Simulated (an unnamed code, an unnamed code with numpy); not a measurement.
# KYSe2 (invented, CuAu-ordered zincblende type): hot electrons and the phonons, part 2 of 3

Wanted: frequencies and pressure of KYSe2 (invented, CuAu-ordered zincblende type) with hot electrons and cold ions. The cell was relaxed beforehand at this level; its volume lies 22.3 % under that of the starting entry.

unnamed code; DFT LDA, scalar-relativistic, plane waves, PAW.

So far. Step 3 (Self-consistent run, smearing width 0.05 eV, width 0.05 …): At this level the gap is 2.53 eV on the k-mesh of the self-consistent run, which can miss the band edges. The relaxed cell has a = 4.375, c = 7.556 Å (conventional setting).

## Step 5: Ground state, smearing width 0.3 eV, width 0.3 eV

The geometry of step 3 again, with the smearing width changed.

input.yaml

```yaml
crystal:
  lattice:
    - [4.3746781336, 0.0, 0.0]
    - [0.0, 4.3746781336, 0.0]
    - [0.0, 0.0, 7.556434809]
  atoms:
    - { symbol: K, position: [0.0, 0.0, 0.0] }
    - { symbol: "Y", position: [0.5, 0.5, 0.5] }
    - { symbol: Se, position: [0.0, 0.5, 0.2939915369] }
    - { symbol: Se, position: [0.5, 0.0, 0.7060084631] }
kpoints:
  mp_grid: { grid: [8, 8, 4] }
hamiltonian:
  xc: lda
scf:
  occupations: { method: fermi_dirac, width: 0.3 }
  n_extra_bands: 10
output:
  forces: true
  stress: true
  eigenvalues: true
  populations: true
```

Command:

```sh
dft run input.yaml --threads 4 --pin off --max-ram 8192MiB --backend cpu --events-out ev --progress --plain --runs-dir out
```

Numbers of over 12 decimals in the logs are rounded to 6 here.

The log of the run:

```text
[...]
Crystal: 4 atoms, lattice volume = 144.614 Å³
Basis set: ecut = 420 eV, 2897 PW (Γ)
Bands: 36, of which v1, the nominal top of the filled ones, is band 26 counted from 1 (25 counted from 0)
Symmetry: 8 space group operations
[...]
k-points: 45 of 256 (time reversal used)
[...]
k-point 2: bands = [... 22 lower, 2.4570, 2.4570, 3.5939, 3.5939, 6.6144, 7.0693, 7.6336, 7.8459, ... 6 higher]
  k-point 44: bands = [... 22 lower, 2.4547, 2.9358, 3.0359, 3.0359, 6.2507, 6.2507, 7.5432, 7.8478, ... 6 higher]
--- Löwdin populations: 4 sites ---
  site symbol       q [e]
     0      K      8.2882
     1      Y     10.2870
     2     Se     16.6545
     3     Se     16.6545
  spilling = 0.002224 (of n_electrons = 52.000000)
[key lines of the parts left out:]
SCF converged after 7 iterations
Free energy (F): -16014.167363 eV
Fermi energy:    5.017602 eV
P = ⅓ Tr σ = 0.0200 GPa (0.200 kbar)
```

The job ended after 6.3 s (4 threads of Arm Neoverse V1, shared host; peak memory 0.52 GiB).

Against step 3 (now smearing width 0.3 eV and width 0.3 eV), the free energy moves by -2.0 meV an atom and the gap on the ground-state mesh stays at 2.53 eV.

## Step 6: Phonons, smearing width 0.3 eV, width 0.3 eV

Against step 4, at the same geometry, the smearing width changes.

Changes to input.yaml since step 5:

```diff
@@ -18,5 +18,4 @@
 output:
-  forces: true
-  stress: true
   eigenvalues: true
-  populations: true
+phonons:
+  method: dfpt
```

The log of the run:

```text
[...]
Crystal: 4 atoms, lattice volume = 144.614 Å³
Basis set: ecut = 420 eV, 2897 PW (Γ), exchange–correlation on 60×60×108 points (8 copies of the dense FFT grid, shifted against one another)
Bands: 36, of which v1, the nominal top of the filled ones, is band 26 counted from 1 (25 counted from 0)
Symmetry: 8 space group operations
k-points: 75 of 256 (irreducible under 4 space group operations, time reversal used)
[...]
k-point 1: bands = [... 22 lower, 2.4473, 2.4473, 3.6122, 3.6122, 6.3981, 6.9982, 7.2920, 7.6314, ... 6 higher]
  k-point 2: bands = [... 22 lower, 2.4569, 2.4569, 3.5938, 3.5938, 6.6143, 7.0693, 7.6335, 7.8458, ... 6 higher]
  k-point 74: bands = [... 22 lower, 2.4547, 2.9358, 3.0358, 3.0358, 6.2506, 6.2506, 7.5432, 7.8478, ... 6 higher]
[...]
ASR residual: 4.741e-5 → 0.000e0 eV/Å²; symmetrization residual: 2.555e-6 eV/Å²
  ASR residual per site (eV/Å²): 2.59e-5 4.74e-5 1.87e-5 1.87e-5
[...]
[key lines of the parts left out:]
SCF converged after 10 iterations
Free energy (F): -16014.167365 eV
Fermi energy:    5.017533 eV
```

Wall time 77 s (4 threads); peak memory 1.4 GiB.

Against step 4 (now smearing width 0.3 eV and width 0.3 eV), the free energy moves by -2.0 meV an atom and the gap on the ground-state mesh stays at 2.53 eV.

## Step 7: Self-consistent run, smearing width 0.7 eV, width 0.7 eV

The geometry of step 5 again, with the smearing width changed.

Changes to input.yaml since step 6:

```diff
@@ -15,7 +15,8 @@
 scf:
-  occupations: { method: fermi_dirac, width: 0.3 }
+  occupations: { method: fermi_dirac, width: 0.7 }
   n_extra_bands: 10
 output:
+  forces: true
+  stress: true
   eigenvalues: true
-phonons:
-  method: dfpt
+  populations: true
```

The log of the run:

```text
[...]
Crystal: 4 atoms, lattice volume = 144.614 Å³
Basis set: ecut = 420 eV, 2897 PW (Γ)
Bands: 36, of which v1, the nominal top of the filled ones, is band 26 counted from 1 (25 counted from 0)
Symmetry: 8 space group operations
[...]
k-points: 45 of 256 (time reversal used)
[...]
k-point 2: bands = [... 22 lower, 2.4033, 2.4033, 3.4558, 3.4558, 6.6760, 7.0849, 7.7472, 7.7930, ... 6 higher]
  k-point 44: bands = [... 22 lower, 2.3937, 2.7948, 2.9328, 2.9328, 6.3007, 6.3007, 7.6073, 7.9732, ... 6 higher]
--- Löwdin populations: 4 sites ---
  site symbol       q [e]
     0      K      8.3020
     1      Y     10.3805
     2     Se     16.5799
     3     Se     16.5799
  spilling = 0.003034 (of n_electrons = 52.000000)
[key lines of the parts left out:]
SCF converged after 7 iterations
Free energy (F): -16014.713551 eV
Fermi energy:    5.055489 eV
P = ⅓ Tr σ = 0.8561 GPa (8.561 kbar)
```

It took 6.4 s on 4 threads; peak memory 0.52 GiB.

Against step 5 (now smearing width 0.7 eV and width 0.7 eV), the free energy moves by -136.5 meV an atom, the gap on the ground-state mesh goes from 2.53 to 2.64 eV and the pressure goes from 0.02 to 0.86 GPa. Forces of up to 0.18 eV/Å remain, so this geometry is not at rest at this level.

## Step 8: The series

This step: DFT LDA, scalar-relativistic, plane waves, PAW (unnamed code with numpy post-processing).

At the cell of the ground state; adiabatic phonons, no LO-TO term. Series, by row:

| Fermi-Dirac width x as an electron temperature (eV) | electron temperature (K) | pressure change (GPa) | gap between the band sets (eV) | Fermi level - valence top (eV) | largest force component (eV/Å) | highest Γ mode (cm⁻¹) | lowest optical Γ mode (cm⁻¹) | lowest mode off Γ (cm⁻¹) |
| --- | --- | --- | --- | --- | --- | --- | --- | --- |
| 0.05 | 580 | 0 | 2.528 | 1.306 | 6.00e-4 | 231.5 | 35.2 | - |
| 0.3 | 3481 | 0.02 | 2.533 | 1.387 | 0.0059 | 229.9 | 34.6 | - |
| 0.7 | 8123 | 0.856 | 2.641 | 1.563 | 0.1846 | - | - | - |

## Step 9: Dispersion with thermal carriers, carrier screening no

The reference: the carriers enter the force constants, but the long-range dipole term is left unscreened.

This step: DFT LDA, scalar-relativistic, plane waves, PAW (unnamed code).

input.yaml, the sections that differ from step 7:

```yaml
kpoints:
  mp_grid: { grid: [8, 8, 6] }
scf:
  occupations: { method: fermi_dirac, width: 0.2 }
  n_extra_bands: 10
output:
  eigenvalues: true
phonons:
  method: dfpt
  qmesh: [2, 2, 2]
  temperatures: { t_max: 1000, t_step: 50 }
  qpath:
    path:
      - [[0.0, 0.0, 0.0], [0.0, 0.5, 0.0], [0.5, 0.5, 0.0], [0.0, 0.0, 0.0], [0.0, 0.0, 0.5], [0.0, 0.5, 0.5], [0.5, 0.5, 0.5], [0.0, 0.0, 0.5]]
      - [[0.0, 0.5, 0.0], [0.0, 0.5, 0.5]]
      - [[0.5, 0.5, 0.0], [0.5, 0.5, 0.5]]
    npoints: 10
# crystal, hamiltonian: as in step 7
```

The log of the run:

```text
Warning: phonons: the dynamical matrix that this run interpolates holds no multipole term above the dipole-dipole one, and a site of this crystal is no centre of inversion, so its interpolated transverse optical and acoustic branches and sound speeds can stay off near Gamma, and the density of states and the thermodynamics with them. What a run solves at a wave vector of phonons.qpoints, Gamma apart, where the deck admits one, is free of this, and under fd what a larger phonons.supercell samples
[...]
Crystal: 4 atoms, lattice volume = 144.614 Å³
Basis set: ecut = 420 eV, 2897 PW (Γ), exchange–correlation on 60×60×108 points (8 copies of the dense FFT grid, shifted against one another)
Bands: 36, of which v1, the nominal top of the filled ones, is band 26 counted from 1 (25 counted from 0)
Symmetry: 8 space group operations
k-points: 60 of 384 (time reversal used)
[...]
SCF iter   1: F=—  HF=-16014.164166 eV  |F-HF|=—  |Δ(HF+E_count)|=         —  Δρ=4.51e-3  dr2=1.84e-2  ethr=1.77e-3  ⟨swp⟩=7.2  Hψ=9845  notcnv=0
[...]
SCF iter  10: F=-16014.159870 eV  HF=-16014.159870 eV  |F-HF|=1.46e-11  |Δ(HF+E_count)|=  3.64e-11  Δρ=2.97e-8  dr2=1.71e-12  ethr=1.00e-12  ⟨swp⟩=5.3  Hψ=7760  notcnv=0
SCF 1 converged in 10 iterations: F = -16014.159870 eV  dr2 = 1.71e-12
[...]
SCF iter   1: F=—  HF=-16014.159869 eV  |F-HF|=—  |Δ(HF+E_count)|=         —  Δρ=1.84e-7  dr2=4.69e-11  ethr=3.16e-8  ⟨swp⟩=3.2  Hψ=15098  notcnv=0
eigensolver tolerance schedule: the retry pair's looser diagonalisation over-reported the residual by 350299.27 of it (diagonalisation noise at an unbounded share of the residual, at the tolerance the schedule requests for it); recorded, not acted on — ethr = c·dr2/N_el stays at c = 1.0e-1
[...]
SCF iter   2: F=—  HF=-16014.159870 eV  |F-HF|=—  |Δ(HF+E_count)|=   1.25e-6  Δρ=1.18e-7  dr2=3.30e-11  ethr=1.00e-12  ⟨swp⟩=3.1  Hψ=4441  notcnv=0
SCF iter   3: F=-16014.159870 eV  HF=-16014.159870 eV  |F-HF|=3.64e-12  |Δ(HF+E_count)|=  7.28e-12  Δρ=7.02e-8  dr2=9.38e-12  ethr=1.00e-12  ⟨swp⟩=3.0  Hψ=6101  notcnv=0
SCF 2 converged in 3 iterations: F = -16014.159870 eV  dr2 = 9.38e-12
k-points: 130 of 384 (irreducible under 2 space group operations, time reversal used)
[...]
SCF iter   6: F=-16014.159502 eV  HF=-16014.159502 eV  |F-HF|=0.00e0  |Δ(HF+E_count)|=  5.46e-11  Δρ=6.73e-8  dr2=1.14e-11  ethr=1.00e-12  ⟨swp⟩=8.9  Hψ=20240  notcnv=0
SCF 3 converged in 6 iterations: F = -16014.159502 eV  dr2 = 1.14e-11
[...]
── the response to a field inside a basis, on 8×8×6 k-points: an SCF that follows is theirs, and a resumed run solves both again ──
Bands: 27, of which v1, the nominal top of the filled ones, is band 26 counted from 1 (25 counted from 0)
k-points: 30 of 384 (time reversal used)
[...]
Eigensolver: Dense (30 Hₖ)
SCF iter   1: F=—  HF=-16014.149029 eV  |F-HF|=—  |Δ(HF+E_count)|=         —  Δρ=7.23e-5  dr2=1.95e-6  ethr=1.00e-1
[...]
SCF iter   4: F=-16014.149028 eV  HF=-16014.149028 eV  |F-HF|=2.35e-10  |Δ(HF+E_count)|=   6.58e-9  Δρ=2.11e-6  dr2=7.05e-9  ethr=2.38e-10
SCF 1 converged in 4 iterations: F = -16014.149028 eV  dr2 = 7.05e-9
[...]
NSCF: frozen V_eff on 60 k-points
WARN: eigensolver did not converge (k=1): 1 band(s) unlocked after 20 sweeps at ethr=1.10e-12 eV (storage-precision floor; scheduled 1.00e-12 eV) (lowest unlocked band 35, counted from 0; max residual 6.94e-6 eV among the unlocked bands, 6.94e-6 eV over every band; other slots of this pass that fall short are told together in one closing line; warning suppressed until the next SCF loop or pass starts)
[...]
DFPT response loops at q = (0, 0, 0) (fractional): preconditioner auto → none (partly filled bands, converged f_vac=0.183); β = 0.50; Broyden in place of MSR1
[...]
SCF converged after 10 iterations
Free energy (F): -16014.159870 eV
[...]
Internal energy: -16014.156668 eV  (E = F + TS)
E sigma→0 (E₀):  -16014.158269 eV
Entropy (-TS):   -0.003202 eV (-0.801 meV/atom)
Fermi energy:    4.995870 eV
[...]
--- Band table (eV; the first three rows and the last of 60) ---
  k-point 0: bands = [... 22 lower, 2.4393, 2.4393, 3.6360, 3.6360, 6.1646, 6.9928, 7.0502, 7.6250, ... 6 higher]
  k-point 1: bands = [... 22 lower, 2.4439, 2.4439, 3.6269, 3.6269, 6.2832, 6.9648, 7.1887, 7.6260, ... 6 higher]
  k-point 2: bands = [... 22 lower, 2.4534, 2.4534, 3.6086, 3.6086, 6.5068, 7.0406, 7.4311, 7.6281, ... 6 higher]
  k-point 59: bands = [... 22 lower, 2.4562, 2.9416, 3.0392, 3.0392, 6.2486, 6.2486, 7.5405, 7.8424, ... 6 higher]
--- Phonons (Γ-DFPT): 7 representative perturbations + reference (Σ response iterations 21) ---
  ASR residual: 4.053e-5 → 0.000e0 eV/Å²; symmetrization residual: 3.659e-6 eV/Å²
  ASR residual per site (eV/Å²): 4.05e-5 2.54e-5 2.16e-5 2.16e-5
[...]
Unit cell's response to a homogeneous field: 3 representative field directions (Σ response iterations 15)
  ε∞ (high-frequency dielectric tensor):
        4.226321     0.000000     0.000000
        0.000000     4.226321     0.000000
        0.000000     0.000000     3.506161
  ε⁰ (static dielectric tensor): not given — the deck does not say what the cell's rigid motions are, and on a molecule in a box or a wire the rigid rotations would enter the sum over the modes at Γ. For a crystal or a slab, whose only rigid motions are the translations, set phonons.rigid_motions: translations.
  Born effective charges Z* (e; rows j = field, columns β = displacement):
    site 0:
         0.90786    0.00000    0.00000
         0.00000    0.90786    0.00000
         0.00000   -0.00000    1.58173
    site 1:
         3.07707    0.00000    0.00000
         0.00000    3.07707   -0.00000
         0.00000   -0.00000    1.43290
    site 2:
        -2.94974   -0.00000   -0.00000
        -0.00000   -1.03519    0.00000
        -0.00000   -0.00000   -1.50731
    site 3:
        -1.03519   -0.00000   -0.00000
        -0.00000   -2.94974   -0.00000
        -0.00000    0.00000   -1.50731
  Z* charge neutrality: 1.388e-3 e pre-enforcement
  solved inside a basis spanned on the 8×8×6 k-mesh, on 8×8×6 k-points, its susceptibility summed on 12×12×6: ε∞ is read to err by 1.0e-2, Z* by 1.7e-2 e; Z* is corrected for what the basis lacks
  optical modes at Γ without the LO–TO term, one row a degenerate level:
      ω (cm⁻¹)  modes    IR ((D/Å)²/amu)
         35.21      2             0.0063
        118.79      2             1.4590
        157.75      1             1.7595
        160.63      1             0.0000
        214.53      2            10.1314
        231.37      1             1.5771
  optical modes at Γ + LO–TO along q̂ = [1.0000, 0.0000, 0.0000]:
      ω (cm⁻¹)  modes    IR ((D/Å)²/amu)
         35.21      1             0.0031
         35.31      1             0.0012
        118.79      1             0.7295
        125.38      1             0.2857
        157.75      1             1.7595
        160.63      1             0.0000
        214.53      1             5.0657
        231.37      1             1.5771
        254.25      1             5.5114
  optical modes at Γ + LO–TO along q̂ = [0.0000, 1.0000, 0.0000]:
      ω (cm⁻¹)  modes    IR ((D/Å)²/amu)
         35.21      1             0.0031
         35.31      1             0.0012
        118.79      1             0.7295
        125.38      1             0.2857
        157.75      1             1.7595
        160.63      1             0.0000
        214.53      1             5.0657
        231.37      1             1.5771
        254.25      1             5.5114
  optical modes at Γ + LO–TO along q̂ = [0.0000, 0.0000, 1.0000]:
      ω (cm⁻¹)  modes    IR ((D/Å)²/amu)
         35.21      2             0.0063
        118.79      2             1.4590
        160.63      1             0.0000
        175.00      1             1.0016
        214.53      2            10.1314
        248.65      1             2.3350
--- Phonons (arbitrary-q DFPT): 6 irreducible q on the 2×2×2 mesh ---
  q = [0.0000, 0.0000, 0.0000] (star 1, of the zone-centre solve; hermiticity 6.28e-7, symmetrization 1.13e-11): -0.00 0.00 0.00 35.21 35.21 118.79 118.79 157.75 160.63 214.53 214.53 231.37
  q = [0.0000, 0.0000, -0.5000] (star 1, 7 solved perturbations in 620 linear systems a pass and spin channel, the states on 100 of 384 k-point pairs; hermiticity 7.94e-7, symmetrization 2.50e-12): -11.79 -11.79 36.79 36.79 63.76 118.23 118.86 118.86 198.20 214.52 214.52 245.80
  q = [0.0000, -0.5000, 0.0000] (star 2, 12 solved perturbations on 100 of 384 k-point pairs; hermiticity 8.58e-7, symmetrization 1.09e-13): -8.96 20.64 62.51 70.03 77.15 117.97 120.07 155.92 178.23 215.76 219.89 229.50
[...]
sum rule: each row above includes the acoustic sum rule's correction from the zone centre's row sums; it moved no ω² by more than (0.53 cm⁻¹)²
  mesh force constants: q→R imaginary residual 1.71e-17; ASR residual 4.053e-5 → 0.000e0 eV/Å²; symmetrization residual 7.994e-15 eV/Å²
  interpolated dispersion: 94 rows × 12 modes
  density of states and harmonic sums: on the 14×14×8 q-mesh, interpolated from the force constants of a 2×2×2 supercell (with the dipole–dipole term)
  largest difference from the sums on the solved wave vectors: F 2.36e-1 eV, S 3.13e-4 and C_V 7.68e-5 eV/K
  zero-point energy: 0.092133 eV/cell   skipped modes (ω ≤ 0): 61, of them read as no rigid motion or as one in doubt: 58 (2.309e-1 modes/cell left out, lowest -22.51 cm⁻¹)   left out of the sums: 1.94e-2 of the cell's modes: C_V's classical limit lies that fraction below 3 k_B per atom; for a crystal, a wire or a layer, F and S can be off by more, and a phonons.interpolated_qmesh denser along its periods is the remedy for the sampling
```

It took 12 min on 4 threads; peak memory 2.8 GiB; 46 min of CPU time.

Numbers from this step:

```yaml
free_energy: -16014.1599 eV
energy_at_zero_smearing: -16014.1583 eV
smearing_term_ts: 0.003202 eV
energy_per_atom: -4003.5396 eV
eps_static_absent: rigid_motions_undeclared
lowest_on_path: -22.83 cm⁻¹
zero_point_energy: 0.09213 eV/cell
unstable_on_mesh: yes
share_imaginary: 0.0183
highest_frequency: 253.5 cm⁻¹
mean_frequency: 126.2 cm⁻¹
phonon_gap: 197.5, 209.9 cm⁻¹, widest gap in the spectrum
gap_on_the_ground_state_mesh: 2.529 eV
direct_gap_on_the_ground_state_mesh: 2.529 eV
```

ε∞:

```
4.23 0.00 0.00
0.00 4.23 0.00
0.00 0.00 3.51
```

Born charge (rows field, columns displacement) (e), principal values of the symmetric part by kind of site:

| atom | atoms with these values | low | middle | high | mean |
| --- | --- | --- | --- | --- | --- |
| K1 | 1 | 0.91 | 0.91 | 1.58 | 1.13 |
| Y2 | 1 | 1.43 | 3.08 | 3.08 | 2.53 |
| Se3 | 2 | -2.95 | -1.51 | -1.04 | -1.83 |

In full for Se3:

```
-2.95  0.00  0.00
 0.00 -1.04  0.00
 0.00  0.00 -1.51
```

LO-TO term included. Phonon branches along the path, in cm⁻¹:

| point | branch 1 | branch 2 | branch 3 | branch 4 | branch 9 | branch 10 | branch 11 | branch 12 |
| --- | --- | --- | --- | --- | --- | --- | --- | --- |
| Γ | 0 | 0 | 0 | 35 | 161 | 214 | 231 | 254 |
| X | -9 | 21 | 62 | 70 | 178 | 216 | 220 | 230 |
| M | 39 | 59 | 59 | 64 | 190 | 210 | 214 | 214 |
| Γ | 0 | 0 | 0 | 35 | 161 | 214 | 231 | 254 |
| Z | -12 | -12 | 37 | 37 | 198 | 214 | 214 | 246 |
| R | -10 | 19 | 36 | 46 | 176 | 216 | 220 | 228 |
| A | 55 | 66 | 68 | 68 | 189 | 210 | 213 | 213 |
| Z | -12 | -12 | 37 | 37 | 198 | 214 | 214 | 246 |
| jump to X | -9 | 21 | 62 | 70 | 178 | 216 | 220 | 230 |
| R | -10 | 19 | 36 | 46 | 176 | 216 | 220 | 228 |
| jump to M | 39 | 59 | 59 | 64 | 190 | 210 | 214 | 214 |
| A | 55 | 66 | 68 | 68 | 189 | 210 | 213 | 213 |

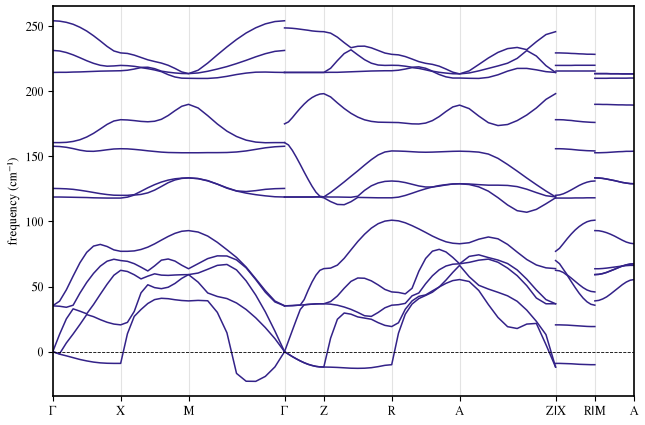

Phonon branches along the path.

The phonon density of states has structure finer than the step of the table below, so its rows give means over 20 cm⁻¹, whole bins alone (the curve runs from -22.5 to 252 cm⁻¹). Peaks (cm⁻¹: height): 42.5: 0.0870, 62.5: 0.0824, 122.5: 0.149, 152.5: 0.123, 177.5: 0.0798, 217.5: 0.207.

Tetrahedra on 14 14 8, mean over bins of 5 cm⁻¹. The phonon density of states by wavenumber; means over each step:

| wavenumber (cm⁻¹) | phonon density of states (1/cm⁻¹/cell) |
| --- | --- |
| 0 | 0.0142 |
| 20 | 0.0399 |
| 40 | 0.0716 |
| 60 | 0.0666 |
| 80 | 0.0457 |
| 100 | 0.0104 |
| 120 | 0.0888 |
| 140 | 0.0337 |
| 160 | 0.0355 |
| 180 | 0.0399 |
| 200 | 0.00775 |
| 220 | 0.110 |
| 240 | 0.0314 |

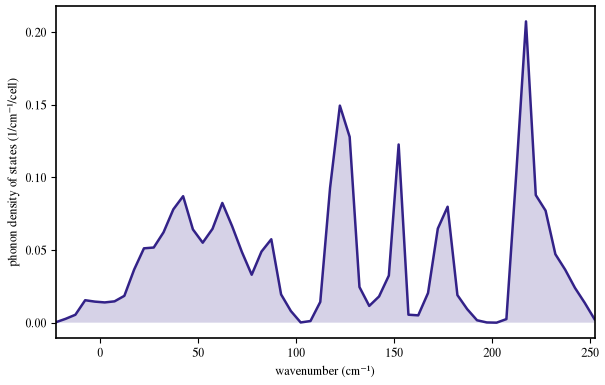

Phonon density of states, plotted against wavenumber.

Harmonic. Thermo, by row:

| T (K) | F_vib (meV/atom) | S (J/mol-atom/K) | C_V (J/mol-atom/K) |
| --- | --- | --- | --- |
| 0 | 23.03 | 0 | 0 |
| 50 | 21.14 | 8.919 | 11.03 |
| 100 | 13.8 | 19.07 | 18.13 |
| 150 | 1.75 | 27.07 | 21.11 |
| 200 | -13.96 | 33.34 | 22.44 |
| 250 | -32.6 | 38.43 | 23.12 |
| 300 | -53.65 | 42.69 | 23.51 |
| 350 | -76.74 | 46.33 | 23.76 |
| 400 | -101.6 | 49.52 | 23.92 |
| 450 | -128 | 52.34 | 24.03 |
| 500 | -155.8 | 54.88 | 24.11 |
| 550 | -184.8 | 57.18 | 24.17 |
| 600 | -215 | 59.28 | 24.21 |
| 650 | -246.2 | 61.22 | 24.25 |
| 700 | -278.4 | 63.02 | 24.28 |
| 750 | -311.5 | 64.69 | 24.3 |
| 800 | -345.5 | 66.26 | 24.32 |
| 850 | -380.2 | 67.74 | 24.34 |
| 900 | -415.7 | 69.13 | 24.35 |
| 950 | -451.8 | 70.45 | 24.36 |
| 1000 | -488.7 | 71.7 | 24.37 |

Table of C_V, S by temperature; values in J/mol-atom/K:

| temperature (K) | C_V | S |
| --- | --- | --- |
| 0 | 0 | 0 |
| 50 | 11.0 | 8.92 |
| 100 | 18.1 | 19.1 |
| 150 | 21.1 | 27.1 |
| 200 | 22.4 | 33.3 |
| 250 | 23.1 | 38.4 |
| 300 | 23.5 | 42.7 |
| 350 | 23.8 | 46.3 |
| 400 | 23.9 | 49.5 |
| 450 | 24.0 | 52.3 |
| 500 | 24.1 | 54.9 |
| 550 | 24.2 | 57.2 |
| 600 | 24.2 | 59.3 |
| 650 | 24.3 | 61.2 |
| 700 | 24.3 | 63.0 |
| 750 | 24.3 | 64.7 |
| 800 | 24.3 | 66.3 |
| 850 | 24.3 | 67.7 |
| 900 | 24.4 | 69.1 |
| 950 | 24.4 | 70.4 |
| 1000 | 24.4 | 71.7 |

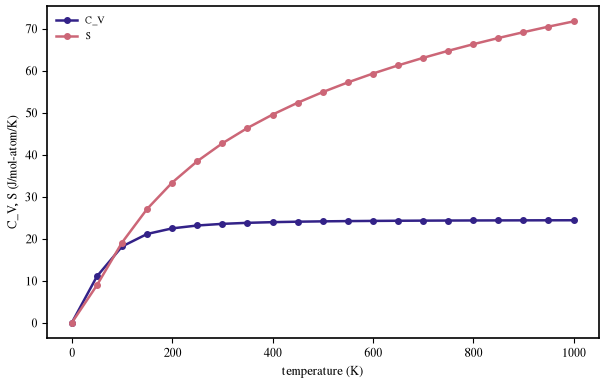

C_V, S against temperature.

[end of part 2 of 3]

[Launcher and loader lines and one remark on files are left out of these logs.]

[Logs are printed without paths, hosts, clocks, repeated set-up lines and the standing remarks that a program may print on its own settings, such as how far it seeks lower states.]

[Hosts, paths, dates, database ids (printed as entryN), source tags and the programs' standing remarks are cut or masked in the printed files.]
